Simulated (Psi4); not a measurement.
**Single-point calculation, with input and output: CF2O (charge −1) (part 1 of 2)**

The run: single-point calculation of CF2O, charge −1, multiplicity 2. Method and program: B3LYP/cc-pCVQZ, UKS (Psi4 1.11).

The geometry is that of the parent species in another charge or spin state. The geometry comes from this level: GFN2-xTB.

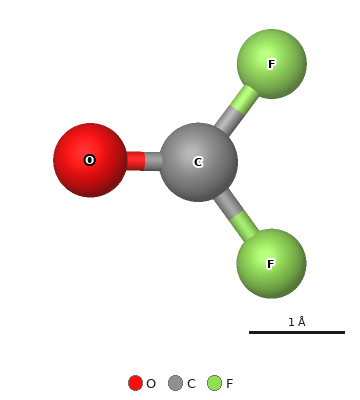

The structure as given in the input (ball-and-stick view, seen at a tilt). Bond lengths as drawn: C–F 1.32 Å and C–O 1.16 Å.

Results in brief:

| quantity | value |
| --- | --- |
| outcome | converged |
| total energy | −313.082784 hartree |
| basis functions | 336 |
| ⟨S²⟩ | 0.754 |
| hardware | 1 thread of Intel Xeon (Granite Rapids), 16 GiB of memory available, shared host |
| wall time | 26 s |
| peak memory | 1.1 GiB |

Remarks:

Also noted for this run: unbound anion.

The input (input.inp):
```
memory 1600 MB

molecule {
  -1 2
  O     -1.243810    -0.157330     0.153910
  C     -0.102510    -0.013170     0.012900
  F      0.851050    -0.823360     0.422470
  F      0.495270     0.993860    -0.589280
  symmetry c1
}

set {
  basis cc-pCVQZ
  reference uks
  puream true
  scf_type df
  dft_radial_points 99
  dft_spherical_points 590
  maxiter 150
}

energy("b3lyp")
```

Launch command:
```bash
psi4 -n 1 input.inp input.out
```

The program's output:
```
Psi4 1.11 release

   => Loading Basis Set <=

    Name: CC-PCVQZ
    Role: ORBITAL
    Keyword: BASIS

         ---------------------------------------------------------
                                   SCF
                              UKS Reference
                        1 Threads,   1525 MiB Core
         ---------------------------------------------------------

  ==> Geometry <==

    Molecular point group: c1
    Full point group: C1

    Geometry (in Angstrom), charge = -1, multiplicity = 2:

       Center              X                  Y                   Z               Mass
    ------------   -----------------  -----------------  -----------------  -----------------
         O           -1.311290819250    -0.165887252547     0.162282964283    15.994914619570
         C           -0.169990819250    -0.021727252547     0.021272964283    12.000000000000
         F            0.783569180750    -0.831917252547     0.430842964283    18.998403162730
         F            0.427789180750     0.985302747453    -0.580907035717    18.998403162730

  Running in c1 symmetry.

  Rotational constants: A =      0.39857  B =      0.39114  C =      0.19741 [cm^-1]
  Rotational constants: A =  11948.87489  B =  11726.05354  C =   5918.20784 [MHz]
  Nuclear repulsion =  120.047493605645485

  Charge       = -1
  Multiplicity = 2
  Electrons    = 33
  Nalpha       = 17
  Nbeta        = 16

  ==> Algorithm <==

  SCF Algorithm Type is DF.
  DIIS enabled.
  MOM disabled.
  Fractional occupation disabled.
  Guess Type is SAD.
  Energy threshold   = 1.00e-06
  Density threshold  = 1.00e-06
  Integral threshold = 1.00e-12

  ==> Primary Basis <==

  Basis Set: CC-PCVQZ
    Blend: CC-PCVQZ
    Number of shells: 96
    Number of basis functions: 336
    Number of Cartesian functions: 416
    Spherical Harmonics?: true
    Max angular momentum: 4

  ==> DFT Potential <==

   => LibXC <=

    Version 7.1.2

   => Composite Functional: B3LYP <=

    B3LYP Hyb-GGA Exchange-Correlation Functional

    Deriv               =              1
    GGA                 =           TRUE
    Meta                =          FALSE

    Exchange Hybrid     =           TRUE
    MP2 Hybrid          =          FALSE

   => Exchange Functionals <=

    0.0800   Slater exchange
    0.7200         Becke 88

   => Exact (HF) Exchange <=

    0.2000               HF

   => Correlation Functionals <=

    0.1900   Vosko, Wilk & Nusair (VWN5_RPA)
    0.8100   Lee, Yang & Parr

   => LibXC Density Thresholds  <==

    XC_HYB_GGA_XC_B3LYP:  1.00E-15

   => Molecular Quadrature <=

    Radial Scheme          =       TREUTLER
    Pruning Scheme         =           NONE
    Nuclear Scheme         =       TREUTLER

    Blocking Scheme        =         OCTREE
    BS radius alpha        =              1
    Pruning alpha          =              1
    Radial Points          =             99
    Spherical Points       =            590
    Total Points           =         225826
    Total Blocks           =           1710
    Max Points             =            256
    Max Functions          =            259
    Weights Tolerance      =       1.00E-15

   => Loading Basis Set <=

    Name: (CC-PCVQZ AUX)
    Role: JKFIT
    Keyword: DF_BASIS_SCF

  ==> Integral Setup <==

  DFHelper Memory: AOs need 0.239 GiB; user supplied 0.239 GiB.
  SCF_SUBTYPE=INCORE selected. In-core MEM_DF algorithm will be used.
  Using in-core AOs.

  ==> MemDFJK: Density-Fitted J/K Matrices <==

    J tasked:                   Yes
    K tasked:                   Yes
    wK tasked:                   No
    Memory [MiB]:               244
    Algorithm:                 Core
    Schwarz Cutoff:           1E-12
    Mask sparsity (%):      16.4807
    Fitting Condition:        1E-10

   => Auxiliary Basis Set <=

  Basis Set: (CC-PCVQZ AUX)
    Blend: DEF2-UNIVERSAL-JKFIT
    Number of shells: 100
    Number of basis functions: 306
    Number of Cartesian functions: 368
    Spherical Harmonics?: true
    Max angular momentum: 4

  Cached 50.0% of DFT collocation blocks in 0.592 [GiB].

  Minimum eigenvalue in the overlap matrix is 1.2449971671E-04.
  Reciprocal condition number of the overlap matrix is 1.9923020699E-05.
    Using symmetric orthogonalization.

  ==> Pre-Iterations <==

  SCF Guess: Superposition of Atomic Densities via on-the-fly atomic UHF (no occupation information).

   -------------------------
    Irrep   Nso     Nmo
   -------------------------
     A        336     336
   -------------------------
    Total     336     336
   -------------------------

  ==> Iterations <==

                           Total Energy        Delta E     RMS |[F,P]|

   @DF-UKS iter SAD:  -312.87975550127385   -3.12880e+02   0.00000e+00
   @DF-UKS iter   1:  -312.80874186397159    7.10136e-02   2.63660e-03 DIIS/ADIIS
   @DF-UKS iter   2:  -311.97682097445102    8.31921e-01   4.75837e-03 DIIS/ADIIS
   @DF-UKS iter   3:  -313.04881678447083   -1.07200e+00   9.23703e-04 DIIS/ADIIS
   @DF-UKS iter   4:  -313.07814933995917   -2.93326e-02   3.93224e-04 DIIS/ADIIS
   @DF-UKS iter   5:  -313.08267899142874   -4.52965e-03   4.77305e-05 DIIS
   @DF-UKS iter   6:  -313.08274679012038   -6.77987e-05   2.82804e-05 DIIS
   @DF-UKS iter   7:  -313.08278091280073   -3.41227e-05   7.44469e-06 DIIS
   @DF-UKS iter   8:  -313.08278417163058   -3.25883e-06   1.44228e-06 DIIS
   @DF-UKS iter   9:  -313.08278436532947   -1.93699e-07   3.53577e-07 DIIS
  Energy and wave function converged.

  ==> Post-Iterations <==

   Electrons on quadrature grid:
      Nalpha   =   16.9999999068 ; deviation = -9.320e-08
      Nbeta    =   15.9999999109 ; deviation = -8.911e-08
      Ntotal   =   32.9999998177 ; deviation = -1.823e-07

   @Spin Contamination Metric:   3.816723313E-03
   @S^2 Expected:                7.500000000E-01
   @S^2 Observed:                7.538167233E-01
   @S   Expected:                5.000000000E-01
   @S   Observed:                5.000000000E-01

    Orbital Energies [Eh]
    ---------------------

    Alpha Occupied:

       1A    -24.447546     2A    -24.447411     3A    -18.818952
       4A    -10.023954     5A     -1.035780     6A     -0.968789
       7A     -0.787377     8A     -0.402968     9A     -0.328294
      10A     -0.291102    11A     -0.252902    12A     -0.204212
      13A     -0.176348    14A     -0.176220    15A     -0.113629
      16A     -0.051176    17A      0.203215

    Alpha Virtual:

      18A      0.281858    19A      0.372585    20A      0.379729
      21A      0.398069    22A      0.491694    23A      0.542457
      24A      0.586911    25A      0.618160    26A      0.655697
      27A      0.680618    28A      0.758599    29A      0.760331
      30A      0.763718    31A      0.822368    32A      0.839618
      33A      0.864727    34A      0.873379    35A      0.891938
      36A      0.910175    37A      1.107107    38A      1.136960
      39A      1.200665    40A      1.305296    41A      1.312169
      42A      1.425910    43A      1.448873    44A      1.459044
      45A      1.557080    46A      1.610712    47A      1.637635
      48A      1.682944    49A      1.691289    50A      1.738946
      51A      1.772064    52A      1.783634    53A      1.795956
      54A      1.895515    55A      1.908854    56A      2.024570
      57A      2.065034    58A      2.097101    59A      2.157966
      60A      2.241819    61A      2.244235    62A      2.254746
      63A      2.347277    64A      2.482247    65A      2.506524
      66A      2.535347    67A      2.538499    68A      2.591990
      69A      2.597417    70A      2.806298    71A      2.842774
      72A      3.010553    73A      3.136299    74A      3.164455
      75A      3.270412    76A      3.356362    77A      3.441882
      78A      3.464200    79A      3.556220    80A      3.562060
      81A      3.650790    82A      3.880317    83A      3.915552
      84A      4.053461    85A      4.055518    86A      4.078290
      87A      4.108784    88A      4.156792    89A      4.177254
      90A      4.277882    91A      4.306247    92A      4.344500
      93A      4.353179    94A      4.383361    95A      4.475938
      96A      4.503639    97A      4.531963    98A      4.566300
      99A      4.609182   100A      4.628732   101A      4.741915
     102A      4.780025   103A      4.806767   104A      4.872092
     105A      4.953912   106A      4.991494   107A      5.171406
     108A      5.215587   109A      5.281983   110A      5.323432
     111A      5.323815   112A      5.343113   113A      5.374933
     114A      5.527889   115A      5.603179   116A      5.637939
     117A      5.640355   118A      5.785316   119A      5.790109
     120A      5.816191   121A      5.843265   122A      5.855142
     123A      5.964336   124A      6.017636   125A      6.037658
     126A      6.064159   127A      6.152706   128A      6.244142
     129A      6.364246   130A      6.371192   131A      6.383056
     132A      6.505929   133A      6.871063   134A      7.101453
     135A      7.239922   136A      7.369366   137A      7.496804
     138A      7.507777   139A      7.613922   140A      7.713161
     141A      7.751058   142A      8.007534   143A      8.382693
     144A      8.618662   145A      9.163590   146A      9.164386
     147A      9.280183   148A      9.495242   149A      9.501102
     150A      9.567122   151A      9.982970   152A     10.280218
     153A     10.315812   154A     10.598047   155A     10.660209
     156A     10.769898   157A     10.817784   158A     11.208066
     159A     11.251812   160A     11.258473   161A     11.391452
     162A     11.458262   163A     11.530569   164A     11.562589
     165A     11.615766   166A     11.616321   167A     11.616827
     168A     11.617201   169A     11.637304   170A     11.698927
     171A     11.703290   172A     11.711069   173A     11.779118
     174A     11.851465   175A     11.864698   176A     11.966099
     177A     12.055950   178A     12.075979   179A     12.096066
     180A     12.234705   181A     12.336566   182A     12.339736
     183A     12.381109   184A     12.501611   185A     12.608478
     186A     12.700768   187A     12.806074   188A     12.913779
     189A     12.972544   190A     13.064645   191A     13.654557
     192A     14.270767   193A     14.802606   194A     14.804632
     195A     14.816261   196A     14.825268   197A     14.934074
     198A     15.051186   199A     15.104064   200A     15.190706
     201A     15.308587   202A     15.650088   203A     15.772286
     204A     15.803461   205A     15.862977   206A     15.954411
     207A     15.966148   208A     15.978423   209A     16.006413
     210A     16.069783   211A     16.087074   212A     16.273918
     213A     16.317874   214A     16.413736   215A     16.600750
     216A     16.808478   217A     16.905400   218A     17.454070
     219A     18.752073   220A     19.934822   221A     20.562868
     222A     21.689130   223A     21.880126   224A     26.118726
     225A     26.304953   226A     26.589242   227A     26.960462
     228A     27.449010   229A     32.694937   230A     32.924912
     231A     33.982432   232A     36.435640   233A     40.637877
     234A     40.665228   235A     40.791221   236A     40.863272
     237A     41.565828   238A     41.703820   239A     46.320510
     240A     46.344644   241A     46.841771   242A     47.114749
     243A     47.604001   244A     59.203485   245A     59.209593
     246A     59.216153   247A     59.243583   248A     59.370703
```
